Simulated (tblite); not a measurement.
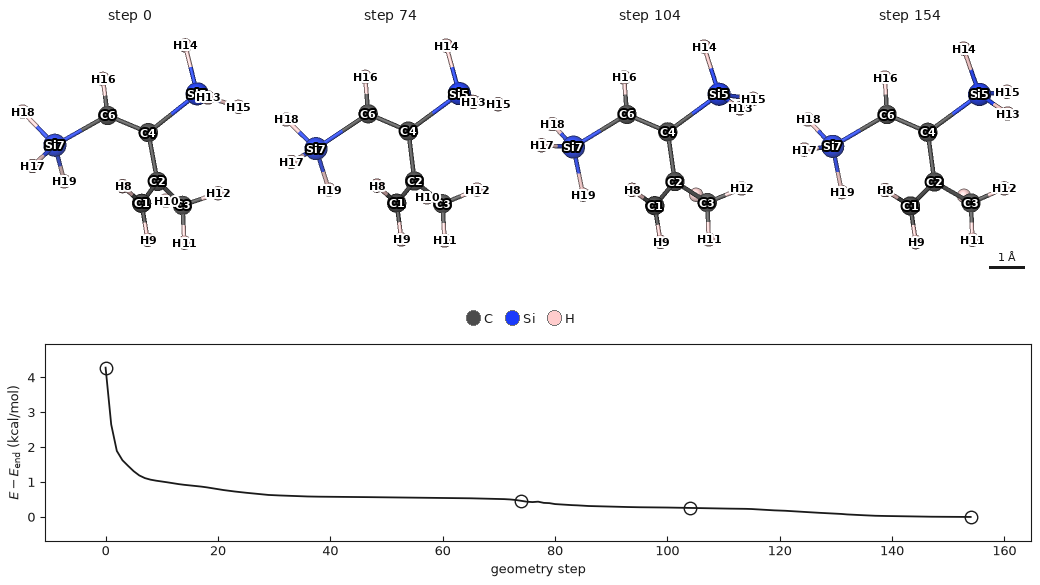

Frames of a relaxation of C$_{5}$H$_{12}$Si$_{2}$, marked on the history of the run. A ball-and-stick model, seen at a tilt.

These are results of GFN2-xTB geometry optimisation, gas phase (tblite 0.8.0), not measurements. 

What happens along the run?

Over 154 geometry steps the energy falls by 4.28 kcal/mol. The atom that moves furthest after the best rigid fit is H13 (0.92 Å). Largest moves by element: H 0.92 Å, C 0.42 Å, Si 0.19 Å. Among the contacts that change: C6–Si7 1.836 → 1.881 Å, Si5–H15 1.498 → 1.467 Å, Si5–H14 1.493 → 1.463 Å, Si5–H13 1.485 → 1.465 Å. Bond angles that change, for instance: Si7–C6–H16 109.4° → 115.3°, C4–C6–H16 120.5° → 117.2°, H11–C3–H12 106.4° → 108.9°. Among other motions, groups turn about C4–Si5 by about 30°, C6–Si7 by about 25°, C2–C4 by about 20°. From step 0 to 74: H19 moves most (0.43 Å), energy −3.82 kcal/mol. From step 74 to 104: H17 moves most (0.56 Å), energy −0.20 kcal/mol. From step 104 to 154: H13 moves most (0.39 Å), energy −0.26 kcal/mol.

Run time: the GFN2-xTB geometry optimisation behind this (19 atoms in its input) took 2.1 s of wall time on one thread of Arm Neoverse N1, with a peak memory of 0.18 GiB. The host was shared with other jobs, which can slow a run.
